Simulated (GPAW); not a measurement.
Property calculation, with input and output: HSe

HSe, multiplicity 2, SMILES [SeH], computed with OLYP/plane waves, UKS, dispersion D4, scalar-relativistic datasets (GPAW 26.7.0).

The atoms were displaced at random from an optimised geometry.

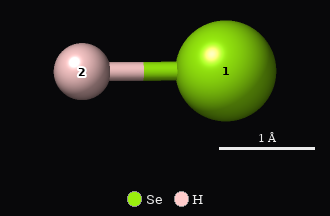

*The input geometry (ball-and-stick view, seen on its broad side; atoms are numbered from 1 in the order of the input).*

Bond lengths as drawn: H–Se 1.52 Å.

### Input (sp.py)
```python
import numpy as np
from ase.calculators.mixing import SumCalculator
from ase.io import read
from ase.units import Debye
from dftd4.ase import DFTD4
from gpaw import GPAW, PW, setup_paths
from gpaw.atom.configurations import parameters
from gpaw.atom.generator import Generator

# Structure
molecule = read("molecule.xyz")
molecule.center(vacuum=4.5)
molecule.set_initial_magnetic_moments([1.0, 0.0])

# PAW datasets for this functional
for symbol in ["H", "Se"]:
    Generator(symbol, xcname="GGA_X_OPTX+GGA_C_LYP", scalarrel=True, nofiles=True, txt=None).run(**parameters[symbol])
setup_paths.insert(0, ".")

# DFT calculator
calc = GPAW(mode=PW(340),
            symmetry="off",
            occupations={"name": "fermi-dirac", "width": 0.0, "fixmagmom": True},
            xc="GGA_X_OPTX+GGA_C_LYP",
            txt="-")
molecule.calc = SumCalculator([DFTD4(method="OLYP"), calc])

energy = molecule.get_potential_energy()
print(f"Energy: {energy:.5f} eV")
forces = molecule.get_forces()
print("Forces (eV/Ang)")
for symbol, f in zip(molecule.symbols, forces):
    print(f'{symbol:2} {f[0]:9.4f} {f[1]:9.4f} {f[2]:9.4f}')
dipole = calc.get_dipole_moment(molecule) / Debye
print(f"Dipole: {np.linalg.norm(dipole):.3f} D")
print("Moments:", calc.get_magnetic_moments(molecule).round(3))
calc.write("molecule.gpw")
```

### File molecule.xyz
```
2

Se    -0.639807     0.201743    -0.303792
H      0.657198    -0.229059     0.357083
```

Run as:
```bash
python sp.py
```

### The program's output
```
__  _  _
 | _ |_)|_||  |
 |__||  | ||/\| - 26.7.0

units:  Angstrom and eV
cores:  1
OpenMP: False

Versions:
  Python: 3.12.14
  ASE:    3.29.0
  Numpy:  2.5.5
  Scipy:  1.18.1
  Libxc:  7.0.0

        _gpaw.cpython-312-aarch64-linux-gnu.so

Input parameters:
  mode=PW(ecut=340.0),
  occupations=Occupations(name='fermi-dirac', width=0.0, fixmagmom=True),
  symmetry=Symmetry(point_group=False, time_reversal=False),
  xc=XC(name='GGA_X_OPTX+GGA_C_LYP')

Diagonalizing LCAO Hamiltonian
Converting LCAO to pw mode
       .------------------------.
      /|                        |
     / |                        |
    /  |                        |
   /   |                        |
  /    |                        |
 *     |                        |
 |     |                        |
 |     |                        |
 |     |       Se H             |
 |     |                        |
 |     |                        |
 |     .------------------------.
 |    /                        /
 |   /                        /
 |  /                        /
 | /                        /
 |/                        /
 *------------------------*

Atoms  # Å, Bohr magnetons
|   | symbol |        x |        y |        z |    initial magnetic moments |
|---|--------|----------|----------|----------|-----------------------------|
| 0 |     Se | 4.500000 | 4.930802 | 4.500000 | ( 0.0000,  0.0000,  1.0000) |
| 1 |      H | 5.797005 | 4.500000 | 5.160875 | ( 0.0000,  0.0000,  0.0000) |

Unit cell  # Å
| periodic |         x |        y |        z |   lengths |    angles |
|----------|-----------|----------|----------|-----------|-----------|
|       no | 10.297005 | 0.000000 | 0.000000 | 10.297005 | 90.000000 |
|       no |  0.000000 | 9.430802 | 0.000000 |  9.430802 | 90.000000 |
|       no |  0.000000 | 0.000000 | 9.660875 |  9.660875 | 90.000000 |

Number of symmetries: 1
Symmetry operations  # r_c * U_cc + t_c -> r_c
|   | kind |            matrix            |
|---|------|------------------------------|
| 0 |  E   |  1, 0, 0,  0, 1, 0,  0, 0, 1 |

BZ-sampling:
  Number of BZ points: 1
  Number of IBZ points: 1

  Monkhorst-Pack size: [1, 1, 1]
  Monkhorst-Pack shift: [0, 0, 0]

K-points  # in reciprocal-cell coordinates
|   |                                coordinates |     weight |
|---|--------------------------------------------|------------|
| 0 | (  0.00000000,   0.00000000,   0.00000000) | 1.00000000 |

Plane wave coefficients: 6694
Cutoff: 340.0 eV

Spin-components: 2 (collinear spins)
Bands:           5
Projectors:      8
Spin-degeneracy: 1
Datatype:        float64

  Storage: CPU
  Wave functions: 1_071_040 bytes (1_071_040 per core)
  Projectors: 2_034_976 bytes (2_034_976 per core)

Parallelization:
  kpt:    1
  domain: 1
  band:   1

Density:
  Valence electrons: 7.0
  Components: 2
  Grid points: [45 42 42]
  Charge: 0.0  # |e|

Potential:
  Grid points: [45 42 42]

species:
  Se:
    name:    Selenium
    Z:       34.0
    valence: 6
    core:    28
    charge:  0.0  # [|e|]
    file:    Se.GGA_X_OPTX+GGA_C_LYP
    compensation charges:
      type: gauss
      rc: 0.27  # [Å]
      lmax: 2
    cutoffs:
      filter: 1.77  # [Å]
      core: 2.61  # [Å]
    projectors
    | kind |    occ | energy [eV] | rcut [Å] |
    |------|--------|-------------|----------|
    |   4s |  2.000 |     -17.137 |    0.847 |
    |   4p |  4.000 |      -6.378 |    1.005 |
    |    s |        |      10.074 |    0.847 |
    |    p |        |      20.833 |    1.005 |
    |    d |        |       0.000 |    0.847 |

    Using partial waves for Se as LCAO basis

  H:
    name:    Hydrogen
    Z:       1.0
    valence: 1
    core:    0
    charge:  0.0  # [|e|]
    file:    H.GGA_X_OPTX+GGA_C_LYP
    compensation charges:
      type: gauss
      rc: 0.15  # [Å]
      lmax: 2
    cutoffs:
      filter: 0.85  # [Å]
      core: 0.53  # [Å]
    projectors
    | kind |    occ | energy [eV] | rcut [Å] |
    |------|--------|-------------|----------|
    |   1s |  1.000 |      -6.487 |    0.476 |
    |    s |        |      20.724 |    0.476 |
    |    p |        |       0.000 |    0.476 |

    Using partial waves for H as LCAO basis

Reference energy: -66144.126127  # eV

eigensolver:
  PPCG
  Converge bands: occupied
  niter=2

density mixing:
  MSR1-Mixer
  Pratt-step length: 0.05
  Maximum mixing coefficient: 0.75
  Old densities: 10
  SVD Regularization: 0.005
  Good broyden scale: 1.0
  Trust region scale: 1.0
  Backstep threshold: 4.0
  History deletion threshold: 6.0
  Fourier metric: weight=20.0, sigma=0.015

occupation numbers:
  Fixed magnetic moment: 1.000
  # Zero width

poisson solver:
  ecut: 2720.0  # eV

xc functional:
  name: GGA_X_OPTX+GGA_C_LYP with 2 nearest neighbor stencil

Initialization done in: 0.673 s

convergence criteria:
- Maximum [total energy] change in last 3 cyles: 0.0005 eV / valence electron
- Maximum integral of absolute [dens]ity change: 0.0001 electrons / valence electron
- Maximum integral of absolute [eigenst]ate change: 4e-08 eV^2 / valence electron
maximum number of iterations: 333

SCF iterations
|iter     |     time |      energy | eigst |  dens |  magmom |
|---------|----------|-------------|-------|-------|---------|
|iter:   1| 00:00:00 |   -5.146636 | -0.01 |       |  +0.9987|
|iter:   2| 00:00:01 |   -5.151150 | -1.68 | -0.59 |  +0.9988|
|iter:   3| 00:00:01 |   -5.180372 | -1.46 | -0.61 |  +0.9997|
|iter:   4| 00:00:02 |   -5.200751 | -2.18 | -1.13 |  +0.9999|
|iter:   5| 00:00:03 |   -5.204035 | -3.19 | -1.63 |  +1.0000|
|iter:   6| 00:00:03 |   -5.205396 | -3.77 | -1.94 |  +1.0000|
|iter:   7| 00:00:04 |   -5.205414c| -4.88 | -2.84 |  +1.0000|
|iter:   8| 00:00:04 |   -5.205417c| -5.92 | -3.20 |  +1.0000|
|iter:   9| 00:00:05 |   -5.205419c| -6.07 | -3.37 |  +1.0000|
|iter:  10| 00:00:06 |   -5.205421c| -6.33 | -3.56 |  +1.0000|
|iter:  11| 00:00:06 |   -5.205420c| -6.70 | -3.46 |  +1.0000|
|iter:  12| 00:00:07 |   -5.205422c| -5.90 | -3.49 |  +1.0000|
|iter:  13| 00:00:07 |   -5.205425c| -5.76 | -3.49 |  +1.0000|
|iter:  14| 00:00:08 |   -5.205431c| -5.03 | -3.49 |  +1.0000|
|iter:  15| 00:00:09 |   -5.205440c| -4.79 | -3.43 |  +1.0000|
|iter:  16| 00:00:09 |   -5.205445c| -5.50 | -3.36 |  +1.0000|
|iter:  17| 00:00:10 |   -5.205482c| -3.65 | -3.46 |  +1.0000|
|iter:  18| 00:00:10 |   -5.205447c| -3.79 | -2.91 |  +1.0000|
|iter:  19| 00:00:11 |   -5.205485c| -3.69 | -3.45 |  +1.0000|
|iter:  20| 00:00:12 |   -5.205450c| -3.79 | -2.98 |  +1.0000|
|iter:  21| 00:00:12 |   -5.205489c| -3.69 | -3.44 |  +1.0000|
|iter:  22| 00:00:13 |   -5.205463c| -4.04 | -2.95 |  +1.0000|
|iter:  23| 00:00:14 |   -5.205431c| -3.79 | -3.27 |  +1.0000|
|iter:  24| 00:00:14 |   -5.205480c| -3.48 | -3.44 |  +1.0000|
|iter:  25| 00:00:15 |   -5.205529c| -3.10 | -3.22 |  +1.0000|
|iter:  26| 00:00:15 |   -5.205520c| -3.84 | -2.48 |  +1.0000|
|iter:  27| 00:00:16 |   -5.205462c| -3.42 | -3.05 |  +1.0000|
|iter:  28| 00:00:17 |   -5.205413c| -3.39 | -3.15 |  +1.0000|
|iter:  29| 00:00:17 |   -5.205518c| -2.67 | -3.05 |  +1.0000|
|iter:  30| 00:00:18 |   -5.205512c| -3.94 | -2.66 |  +1.0000|
|iter:  31| 00:00:18 |   -5.205534c| -3.14 | -3.14 |  +1.0000|
|iter:  32| 00:00:19 |   -5.205542c| -4.80 | -2.32 |  +1.0000|
|iter:  33| 00:00:20 |   -5.205542c| -6.55 | -2.32 |  +1.0000|
|iter:  34| 00:00:20 |   -5.205542c| -7.55c| -2.31 |  +1.0000|
|iter:  35| 00:00:21 |   -5.205529c| -4.68 | -2.31 |  +1.0000|
|iter:  36| 00:00:21 |   -5.205529c| -6.30 | -2.23 |  +1.0000|
|iter:  37| 00:00:22 |   -5.205515c| -5.27 | -2.22 |  +1.0000|
|iter:  38| 00:00:23 |   -5.205489c| -4.33 | -2.17 |  +1.0000|
|iter:  39| 00:00:23 |   -5.205543c| -4.21 | -2.10 |  +1.0000|
|iter:  40| 00:00:24 |   -5.205546c| -3.38 | -2.27 |  +1.0000|
|iter:  41| 00:00:24 |   -5.205621c| -3.24 | -2.91 |  +1.0000|
|iter:  42| 00:00:25 |   -5.205638c| -3.09 | -2.88 |  +1.0000|
|iter:  43| 00:00:26 |   -5.205612c| -3.18 | -2.37 |  +1.0000|
|iter:  44| 00:00:26 |   -5.205670c| -3.17 | -2.72 |  +1.0000|
|iter:  45| 00:00:27 |   -5.205656c| -3.89 | -2.54 |  +1.0000|
|iter:  46| 00:00:28 |   -5.205643c| -3.97 | -2.68 |  +1.0000|
|iter:  47| 00:00:28 |   -5.205665c| -3.66 | -3.18 |  +1.0000|
|iter:  48| 00:00:29 |   -5.205675c| -4.82 | -2.60 |  +1.0000|
|iter:  49| 00:00:29 |   -5.205692c| -4.12 | -3.27 |  +1.0000|
|iter:  50| 00:00:30 |   -5.205704c| -4.52 | -3.03 |  +1.0000|
|iter:  51| 00:00:30 |   -5.205719c| -3.97 | -3.34 |  +1.0000|
|iter:  52| 00:00:31 |   -5.205730c| -4.26 | -3.01 |  +1.0000|
|iter:  53| 00:00:32 |   -5.205738c| -3.64 | -3.48 |  +1.0000|
|iter:  54| 00:00:32 |   -5.205742c| -5.22 | -2.81 |  +1.0000|
|iter:  55| 00:00:33 |   -5.205741c| -6.98 | -2.82 |  +1.0000|
|iter:  56| 00:00:33 |   -5.205740c| -5.04 | -2.78 |  +1.0000|
|iter:  57| 00:00:34 |   -5.205740c| -4.72 | -2.71 |  +1.0000|
|iter:  58| 00:00:35 |   -5.205732c| -4.47 | -2.66 |  +1.0000|
|iter:  59| 00:00:35 |   -5.205734c| -6.09 | -2.52 |  +1.0000|
|iter:  60| 00:00:36 |   -5.205728c| -5.25 | -2.54 |  +1.0000|
|iter:  61| 00:00:37 |   -5.205749c| -4.13 | -2.48 |  +1.0000|
|iter:  62| 00:00:37 |   -5.205714c| -3.15 | -3.14 |  +1.0000|
|iter:  63| 00:00:38 |   -5.205726c| -4.88 | -2.43 |  +1.0000|
|iter:  64| 00:00:38 |   -5.205741c| -5.35 | -2.47 |  +1.0000|
|iter:  65| 00:00:39 |   -5.205755c| -4.70 | -2.60 |  +1.0000|
|iter:  66| 00:00:39 |   -5.205750c| -3.94 | -3.20 |  +1.0000|
|iter:  67| 00:00:40 |   -5.205754c| -4.45 | -2.93 |  +1.0000|
|iter:  68| 00:00:41 |   -5.205755c| -5.03 | -3.26 |  +1.0000|
|iter:  69| 00:00:41 |   -5.205756c| -6.36 | -3.48 |  +1.0000|
|iter:  70| 00:00:42 |   -5.205756c| -5.74 | -3.85 |  +1.0000|
|iter:  71| 00:00:42 |   -5.205756c| -5.83 | -3.93 |  +1.0000|
|iter:  72| 00:00:43 |   -5.205756c| -6.24 | -4.19c|  +1.0000|
|iter:  73| 00:00:44 |   -5.205756c| -6.34 | -4.63c|  +1.0000|
|iter:  74| 00:00:44 |   -5.205756c| -6.19 | -5.15c|  +1.0000|
|iter:  75| 00:00:45 |   -5.205756c| -7.16 | -4.97c|  +1.0000|
|iter:  76| 00:00:46 |   -5.205756c| -7.42c| -5.15c|  +1.0000|

Converged in 76 steps
SCF loop duration: 45.328 s (0.596 s/step)
Energy contributions relative to reference atoms: (reference = -66144.126127)

Energy contributions:
  Kinetic:           5.670664
  Coulomb:          -6.424384
  Zero:             -0.115175
  External:          0.000000
  Xc:               -4.336861
  Entropy:           0.000000
  Spinorbit:         0.000000
  ----------------------------
  Free energy:      -5.205756
  Extrapolated:     -5.205756

dipole moment: (0.074278, -0.024886, 0.037989)  # |e|*Ang

Total magnetic moment: (0.000000, 0.000000, 1.000000)

Local magnetic moments
|        x |        y |         z |
|----------|----------|-----------|
| 0.000000 | 0.000000 |  0.419245 |  # Se   0
| 0.000000 | 0.000000 | -0.009502 |  # H    1

Fermi levels: -3.066, -5.166
Eigenvalues  # (at kpt = [0.000, 0.000, 0.000])
| band index |      eig [eV] | occ [0-1] |      eig [eV] | occ [0-1] |
|------------|---------------|-----------|---------------|-----------|
|          0 |       -17.647 |     1.000 |       -16.735 |     1.000 |
|          1 |        -9.254 |     1.000 |        -8.952 |     1.000 |
|          2 |        -6.865 |     1.000 |        -5.360 |     1.000 |
|          3 |        -5.750 |     1.000 |        -4.972 |     0.000 |
|          4 |        -1.159 |     0.000 |        -1.068 |     0.000 |

Gap: 3.814 eV
Transition (v -> c):
  (s=1, k=0, n=3, [0.00, 0.00, 0.00]) -> (s=0, k=0, n=4, [0.00, 0.00, 0.00])
No difference between direct/indirect transitions
vacuum-level: 0.297  # V
Energy: -5.25222 eV

Forces  # eV/Ang
|        x |        y |        z |
|----------|----------|----------|
|  0.57035 | -0.18886 |  0.28963 |  # Se   0
| -0.56979 |  0.18876 | -0.28978 |  # H    1

Force computation time: 0.176  # s
Forces (eV/Ang)
Se    0.5678   -0.1880    0.2883
H    -0.5673    0.1879   -0.2885
Dipole: 0.418 D
Moments: [ 0.419 -0.01 ]
# Writing to molecule.gpw (mode='')
```

### Summary

| quantity | value |
| --- | --- |
| outcome | converged |
| energy relative to the program's reference atoms | −5.2522 eV |
| dispersion energy | −0.001707 hartree |
| largest force | 0.664 eV/Å |
| dipole moment | 0.42 D |
| hardware | 1 thread of Arm Neoverse V2, 128 GiB of memory available, shared host |
| wall time | 48 s |
| peak memory | 0.34 GiB |
